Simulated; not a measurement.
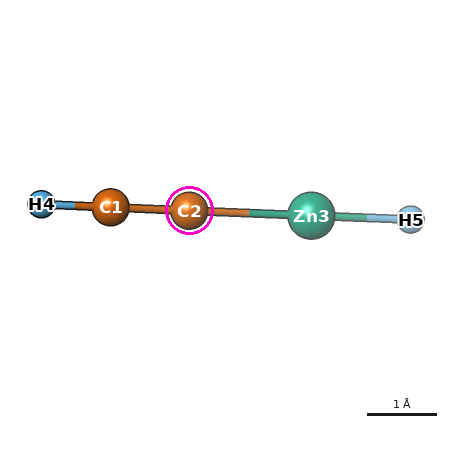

Orthographic view. Distant atoms are faded towards the background colour. The computed structure is the end point of a PBE0-D4/def2-TZVP optimisation. No frequency run is at hand to confirm it as a minimum.

Question: Name the neighbours of the circled atom.

Answer: The circled atom is C2; it is bonded to C1, Zn3.

Question: Which two atoms are farthest apart in space?

Answer: H4 and H5, 5.69 Å.

Question: Which atom is farthest from the viewer?

Answer: H5, 0.9 Å behind the mean position.

The PBE0-D4/def2-TZVP relaxation behind this (5 atoms in its input) took 8.5 s (wall time) on 2 threads of Intel Xeon 6975P-C. The host was shared, and the program was a development build.
